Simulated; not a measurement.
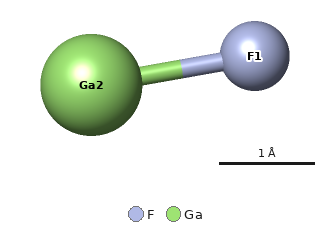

**Figure 1.** The input geometry (ball-and-stick view, seen at an oblique angle; atoms are numbered from 1 in the order of the input). Sticks mark near contacts. Bond lengths as drawn: F–Ga 1.76 Å.

## Geometry relaxation, with input and output: GaF

- system: GaF
- method: PBE0/def2-SVP, RKS

Figures and captions count atoms from 1; the log counts them from 0 in places.

## Input file
```yaml
crystal:
  periodic: [false, false, false]
  atoms:
    - {symbol: F, position_ang: [-1.421100, 0.295900, -0.754800]}
    - {symbol: Ga, position_ang: [0.066400, 0.649600, 0.112200]}
basis:
  gaussian:
    orbitals: def2-SVP
hamiltonian:
  xc: pbe0
relax: {}
```

Machine: 1 thread of Arm Neoverse V2, 24 GiB of memory available, shared host.

Launch command:
```bash
dft run job.yaml --threads 1 --pin off --max-ram 3480MiB --events-out events.jsonl --progress --plain --runs-dir runs
```

## The program's output
```
The last accepted step is kept in runs//last_step.txt (removed where the run ends without a failure and the disk answers)
Functional definition: PBE0
  name "PBE0"
  parameter a = 0.25
  parameter kappa = 0.804
  parameter beta = 0.06672455060314922
  exchange = (1 - a)*pbe_x(kappa = kappa, mu = beta*pi^2/3) + a*exact_x
  correlation = pbe_c(beta = beta)
476 factors; integrals over basis functions are off by at most 2.5e-4 eV
mean field evaluation 1: about -55075.2850 eV, gradient 3.9e1 eV
mean field evaluation 2: about -55057.8740 eV, gradient 1.1e2 eV
mean field evaluation 4: about -55077.7938 eV, gradient 3.4e0 eV
mean field evaluation 8: about -55077.8091 eV, gradient 2.0e-2 eV
mean field -55077.80913147 eV, -2024.0721525018 hartree, gradient 1.1e-5 eV, S^2 0.000000; 0 other end points of the search recorded, 0 dependent functions left out
the calculation of the forces begins
reference -55077.80915188 eV, -2024.0721532517 hartree; 20, 20 occupied and 26, 26 virtual orbitals, 476 factors
relax step   1: F+E_penalty+E_count = -55077.80913147 eV  Δ(F+E_penalty+E_count) = +0.000e0 eV  max|allowed force component| = 4.580e-1 eV/Å  Δτ_max = 0.0000 Å  (24 SCF iters, accepted)
these checks for a lower state are left out or cut short: starts, cluster_reference, orbital_swaps, neighbouring_geometries, increment
476 factors; integrals over basis functions are off by at most 2.3e-4 eV
mean field evaluation 16: about -55077.8105 eV, gradient 5.7e-4 eV
mean field -55077.81342083 eV, -2024.0723101327 hartree, gradient 9.2e-6 eV, S^2 0.000000; 0 other end points of the search recorded, 0 dependent functions left out
the calculation of the forces begins
reference -55077.81344126 eV, -2024.0723108836 hartree; 20, 20 occupied and 26, 26 virtual orbitals, 476 factors
relax step   2: F+E_penalty+E_count = -55077.81342083 eV  Δ(F+E_penalty+E_count) = -4.289e-3 eV  max|allowed force component| = 2.248e-1 eV/Å  Δτ_max = 0.0053 Å  (28 SCF iters, accepted)
these checks for a lower state are left out or cut short: starts, cluster_reference, orbital_swaps, neighbouring_geometries, increment
476 factors; integrals over basis functions are off by at most 2.2e-4 eV
mean field -55077.81485027 eV, -2024.0723626637 hartree, gradient 9.2e-6 eV, S^2 0.000000; 0 other end points of the search recorded, 0 dependent functions left out
the calculation of the forces begins
reference -55077.81487073 eV, -2024.0723634155 hartree; 20, 20 occupied and 26, 26 virtual orbitals, 476 factors
relax step   3: F+E_penalty+E_count = -55077.81485027 eV  Δ(F+E_penalty+E_count) = -1.429e-3 eV  max|allowed force component| = 7.862e-3 eV/Å  Δτ_max = 0.0052 Å  (28 SCF iters, accepted)
476 factors; integrals over basis functions are off by at most 2.2e-4 eV
mean field evaluation 32: about -55077.8149 eV, gradient 9.2e-6 eV
```

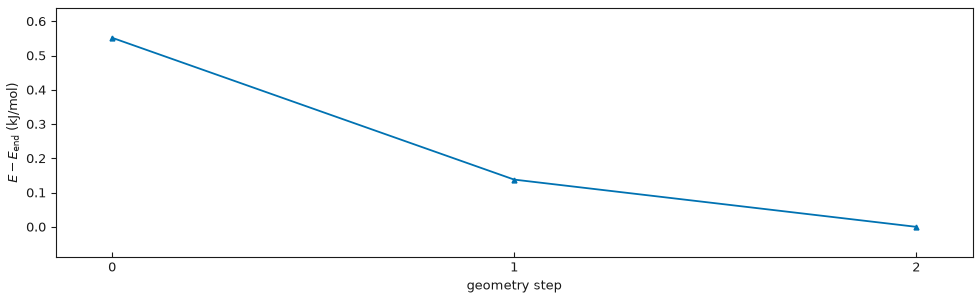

**Figure 2.** Progress of the relaxation, step by step (the first geometry is step 0 here and step 1 in the log). After 2 geometry steps the energy has fallen by 0.55 kJ/mol. The largest force component goes from 0.46 to 0.0079 eV/Å. The largest moves after the best rigid fit, 0.011 Å, are those of F1 and Ga2. Largest moves by element: F 0.011 Å, Ga 0.011 Å. Distances before and after: F1–Ga2 1.758 → 1.779 Å. (Atoms are counted from 1 in the order of the input.)

```
mean field -55077.81485027 eV, -2024.0723626637 hartree, gradient 9.2e-6 eV, S^2 0.000000; 1 other end points of the search recorded, 0 dependent functions left out
the calculation of the forces begins
reference -55077.81487073 eV, -2024.0723634155 hartree; 20, 20 occupied and 26, 26 virtual orbitals, 476 factors
Total energy: -55077.81487073 eV, -2024.0723634155 hartree
Atom 0 at    -1.430052     0.293771    -0.760018 Å, force    -0.007862    -0.001869    -0.004582 eV/Å
Atom 1 at     0.075352     0.651729     0.117418 Å, force     0.007862     0.001869     0.004582 eV/Å
Dipole moment:     0.331723     0.078878     0.193347 e Å
```

## Trajectory as extended XYZ (Å, eV, eV/Å), 3 frames, from step=1 to step=3
```
2
Properties=species:S:1:pos:R:3:forces:R:3 step=1 energy=-55077.80913
F    -1.4211    0.2959   -0.7548   -0.4580  -0.1089  -0.2669
Ga    0.0664    0.6496    0.1122    0.4580   0.1089   0.2669
2
Properties=species:S:1:pos:R:3:forces:R:3 step=2 energy=-55077.81342
F    -1.4256    0.2948   -0.7574   -0.2248  -0.0534  -0.1310
Ga    0.0709    0.6507    0.1148    0.2248   0.0534   0.1310
2
Properties=species:S:1:pos:R:3:forces:R:3 step=3 energy=-55077.81485
F    -1.4301    0.2938   -0.7600   -0.0079  -0.0019  -0.0046
Ga    0.0754    0.6517    0.1174    0.0079   0.0019   0.0046
```

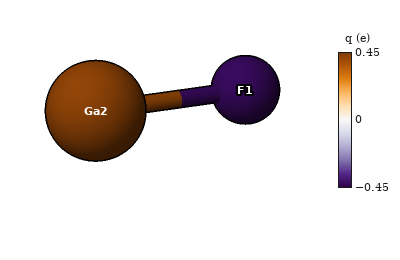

**Figure 3.** Mulliken charges, as the colour of each atom (ball-and-stick view, seen at a tilt; atoms are numbered from 1 in the order of the input). By element: F −0.43 and Ga +0.43 e.

## Results in brief

```tsv
quantity	value
outcome	converged
total energy	−2024.072363 hartree
basis functions	46
largest force	0.009 eV/Å
SCF solution under orbital rotations	stable
dipole moment	1.88 D
wall time	3 s
peak memory	0.089 GiB
```
